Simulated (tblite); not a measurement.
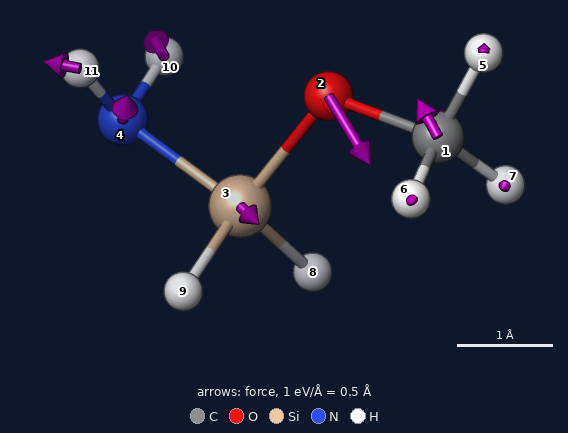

Starting geometry of CH$_{7}$NOSi (charge +1, multiplicity 2) with the computed forces as purple arrows. The picture is a ball-and-stick view, seen at a tilt.

The calculation used GFN2-xTB geometry optimisation, gas phase in tblite. 

What follows when this structure is relaxed?

Answer. It isn't relaxed: the largest force vector, on O2, is 1.80 eV/Å. The final displacements have little in common with the starting forces (cosine between the two patterns 0.25). The atom that moves furthest after the best rigid fit is O2 (1.21 Å). By element the largest moves are O 1.21 Å, H 1.15 Å, N 0.47 Å, Si 0.20 Å, C 0.13 Å. Near-neighbour distances that change, for instance: O2–Si3 1.649 → 1.587 Å, C1–O2 1.434 → 1.385 Å, N4–H10 1.000 → 1.010 Å, Si3–N4 1.706 → 1.712 Å. Among the angles between lasting bonds that change: C1–O2–Si3 117.7° → 152.3°, Si3–N4–H11 106.8° → 126.0°, O2–Si3–N4 102.9° → 120.5°. Among other motions, groups turn about C1–O2 by about 175°. After 94 geometry steps the energy has fallen by 0.981 eV. Cost: 0.32 s on 1 thread of Arm Neoverse V2, on a shared host.
